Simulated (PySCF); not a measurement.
Consider C₁₅H₁₅La (La(Cp)3).

Input

```
mol = gto.M(atom='''
La    -0.00000    -0.00000     0.00000
C      2.60693    -1.22016    -0.00000
C      2.58558    -0.38306    -1.15180
C      2.58099     0.97794    -0.71093
C      2.58099     0.97794     0.71093
C      2.58558    -0.38306     1.15180
H      2.63988    -2.31685    -0.00000
H      2.62948    -0.72299    -2.19647
H      2.60506     1.86539    -1.35749
H      2.60506     1.86539     1.35749
H      2.62948    -0.72299     2.19647
C     -0.24677     2.86775     0.00000
C     -0.96106     2.43071    -1.15180
C     -2.13741     1.74623    -0.71093
C     -2.13741     1.74623     0.71093
C     -0.96106     2.43071     1.15180
H      0.68651     3.44462     0.00000
H     -0.68861     2.63870    -2.19647
H     -2.91800     1.32336    -1.35749
H     -2.91800     1.32336     1.35749
H     -0.68861     2.63870     2.19647
C     -2.36016    -1.64759    -0.00000
C     -1.62453    -2.04765    -1.15180
C     -0.44357    -2.72417    -0.71093
C     -0.44357    -2.72417     0.71093
C     -1.62453    -2.04765     1.15180
H     -3.32639    -1.12778    -0.00000
H     -1.94087    -1.91570    -2.19647
H      0.31294    -3.18874    -1.35749
H      0.31294    -3.18874     1.35749
H     -1.94087    -1.91570     2.19647''',
    basis={'La': 'lcecp-1-SVP', 'C': 'def2-SVP', 'H': 'def2-SVP'},
    ecp={'La': 'lcecp-1-SVP'},
    charge=0, spin=0)
mf = dft.RKS(mol, xc='PBE')
mf.grids.atom_grid = (75, 302)  # f atoms: at least (60, 302), unpruned
mf = mf.density_fit()  # La AutoAux, C def2-universal-JKFIT, H def2-universal-JKFIT
mf.conv_tol = 1e-09; mf.max_cycle = 55
mf.kernel(dm0)
```

Command:

```sh
OMP_NUM_THREADS=8 python run.py
```

Core potentials replace the inner electrons of La.

These are results of RKS PBE, La lcecp-1-SVP with ECP46, C def2-SVP, H def2-SVP; non-relativistic Hamiltonian with scalar-relativistic core potentials where named; density fitting (PySCF), not measurements.

What will maps of the electron density and electron localisation function show?

C–C (1.42 Å): the density is about 1.9 e/Å³ at the midpoint; the ELF peaks at about 0.95 between the atoms: localised, covalent bonding.
C–H (1.10 Å): ρ is about 1.9 e/Å³ halfway; the ELF climbs to about 1 towards the hydrogen, as it does in any bond to H; an ordinary covalent bond to hydrogen.

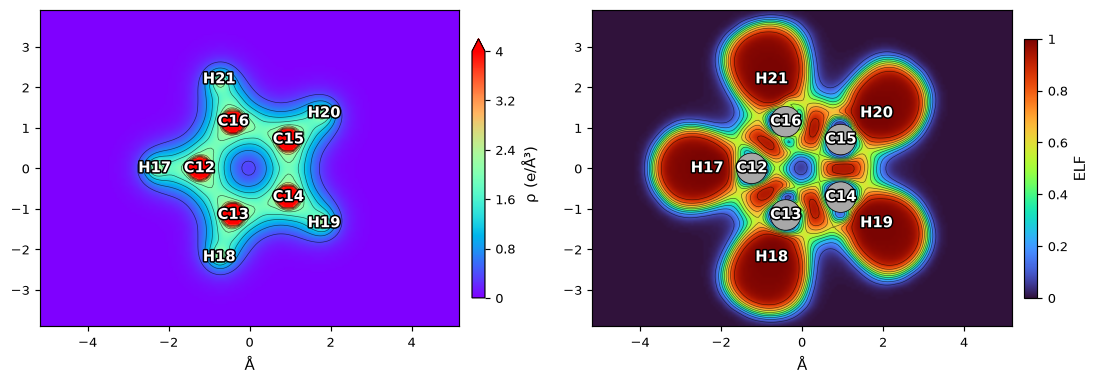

Computed electron density and electron localisation function on the plane of atoms C13, C12 and C16, in this order. Grey discs cover the atomic cores in the ELF map. 

Time and hardware: the PySCF run behind this (31 atoms in its input) took 37 s on 8 threads of Arm Neoverse N1. The host was shared with other jobs, which can slow a run.
